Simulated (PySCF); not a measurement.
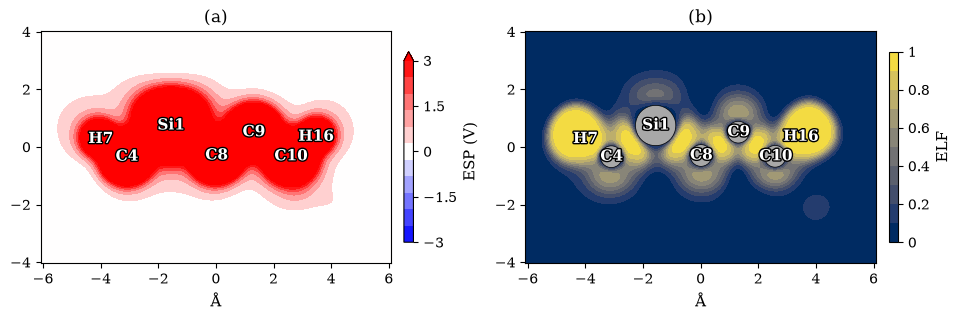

Figure 1: C5H14Si (SiH2Me(nBu)). (a) molecular electrostatic potential; (b) ELF on the plane of atoms C4, Si1 and C8. Grey discs cover the atomic cores in the ELF map.

Geometry: PBE0-D3(BJ)/def2-SVP.

These are results of PySCF, PBE0/pcSseg-1, SCF density, gas phase, non-relativistic, not measurements.

```xyz
20

Si    0.6398    1.8663    0.6820
H     0.6507    1.9380    2.1802
H     2.0699    1.8282    0.2334
C    -0.2006    3.3950   -0.0212
H    -1.2507    3.4539    0.3050
H    -0.1864    3.3797   -1.1222
H     0.3091    4.3122    0.3113
C    -0.2303    0.2869    0.1291
C     0.4147   -1.0024    0.6355
C    -0.3101   -2.2821    0.2217
C    -0.3107   -2.5473   -1.2761
H    -1.2829    0.3415    0.4633
H    -0.2650    0.3010   -0.9747
H     1.4612   -1.0528    0.2828
H     0.4755   -0.9707    1.7370
H     0.1572   -3.1359    0.7414
H    -1.3509   -2.2400    0.5901
H    -0.8023   -3.5028   -1.5139
H    -0.8427   -1.7601   -1.8328
H     0.7168   -2.5944   -1.6722
```

> Read the bonding off the picture.

- Atoms in the plane: Si, C and H.
- C–C (1.53 Å): the ELF peaks at about 0.95 between the atoms: a covalent bond.
- C–Si (1.88 Å): the ELF peaks at about 0.95 between the atoms; localised, covalent bonding.
- C–H (1.10 Å): the ELF climbs to about 1 towards the hydrogen, as it does in any bond to H; an ordinary covalent bond to hydrogen.
- The potential has no marked negative region in this plane.

Time and hardware: the PBE0/pcSseg-1 NMR shielding run behind this (20 atoms in its input) took 71 s (wall time) on one thread of AMD EPYC, with a peak memory of 1.1 GiB. The host was shared with other jobs.
